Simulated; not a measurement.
**SnHClO2: single-point calculation**

SnHClO2, computed with CCSD(T)/def2-SVP, RHF, core potentials def2-SVP.

The geometry was optimised with B3LYP/def2-SVP.

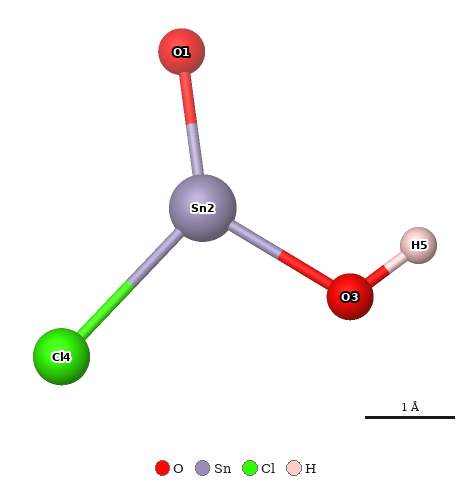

Figure 1. The input geometry (ball-and-stick view, seen at an oblique angle; atoms are numbered from 1 in the order of the input). Sticks mark near contacts. Bond lengths as drawn: Cl–Sn 2.34 Å, H–O 0.97 Å and O–Sn 1.85 to 1.98 Å.

### Input file
```yaml
basis:
  gaussian:
    orbitals: def2-SVP
crystal:
  periodic: [false, false, false]
  atoms:
    - {symbol: O, position_ang: [-0.450848, 1.676568, -0.500021]}
    - {symbol: Sn, position_ang: [-0.103878, -0.117668, -0.203034]}
    - {symbol: O, position_ang: [1.177923, -0.977434, 1.037070]}
    - {symbol: Cl, position_ang: [-1.063565, -2.009673, -1.199207]}
    - {symbol: H, position_ang: [1.665167, -0.302292, 1.537492]}
correlation:
  method: ccsd_t
  frozen_orbitals: {Cl: 5, H: 0, O: 1, Sn: 4}
scf:
  omitted_lower_state_checks: [cluster_reference, increment]
```

Run on 1 thread of Arm Neoverse V2, 24 GiB of memory available, shared host.

Launched with:
```bash
dft run run.yaml --threads 1 --pin off --max-ram 3480MiB --events-out events.jsonl --progress --plain --runs-dir runs
```

### Output
```
Functional definition: HF
  name "HF"
  exchange = exact_x
  correlation = 0
these checks for a lower state are left out or cut short: cluster_reference, increment
807 factors; integrals over basis functions are off by at most 4.2e-4 eV
mean field evaluation 1: about -22384.1834 eV, gradient 5.5e1 eV
mean field evaluation 2: about -22384.2797 eV, gradient 5.5e1 eV
mean field evaluation 4: about -22390.7148 eV, gradient 8.9e0 eV
mean field evaluation 8: about -22390.9142 eV, gradient 6.8e-1 eV
mean field evaluation 16: about -22390.9200 eV, gradient 2.6e-5 eV
mean field -22390.92002615 eV, -822.8511338505 hartree, gradient 2.4e-6 eV, S^2 0.000000; 0 other end points of the search recorded, 0 dependent functions left out
11 core orbitals not correlated: weight in the atoms' cores, before any rotation towards them, 1.000 or more for the frozen orbitals, at most 0.000 for the correlated occupied ones
reference -22390.92002615 eV, -822.8511338505 hartree; 17, 17 occupied and 49, 49 virtual orbitals, 807 factors
second order -17.19710687 eV of doubles, -0.00000000 eV of singles
cycle   1  -16.64182754 eV  change    5.6e-1 eV  update   1.8e-1
cycle   2  -17.26041612 eV  change   -6.2e-1 eV  update   8.8e-2
cycle   3  -17.48229335 eV  change   -2.2e-1 eV  update   4.3e-2
cycle   4  -17.50031730 eV  change   -1.8e-2 eV  update   1.7e-2
cycle   5  -17.48324765 eV  change    1.7e-2 eV  update   6.8e-3
cycle   6  -17.48462790 eV  change   -1.4e-3 eV  update   3.3e-3
cycle   7  -17.48467569 eV  change   -4.8e-5 eV  update   1.4e-3
cycle   8  -17.48453942 eV  change    1.4e-4 eV  update   5.9e-4
cycle   9  -17.48501424 eV  change   -4.7e-4 eV  update   2.1e-4
cycle  10  -17.48508507 eV  change   -7.1e-5 eV  update   9.2e-5
cycle  11  -17.48498693 eV  change    9.8e-5 eV  update   4.0e-5
cycle  12  -17.48500587 eV  change   -1.9e-5 eV  update   2.8e-5
perturbative correction -0.61741641 eV, -0.0226896346 hartree
Total energy: -22409.02244843 eV, -823.5163855989 hartree
Checks for a lower state left out: cluster_reference, increment
```

### Results in brief

| quantity | value |
| --- | --- |
| outcome | converged |
| total energy | −823.516386 hartree |
| SCF energy | −822.851134 hartree |
| MP2 energy | −823.483116 hartree |
| CCSD energy | −823.493696 hartree |
| correlation energy | −0.665252 hartree |
| (T) correction | −0.022690 hartree |
| basis functions | 77 |
| T1 diagnostic | 0.025 |
| SCF solution under orbital rotations | stable |
| wall time | 6.9 s |
| peak memory | 0.23 GiB |
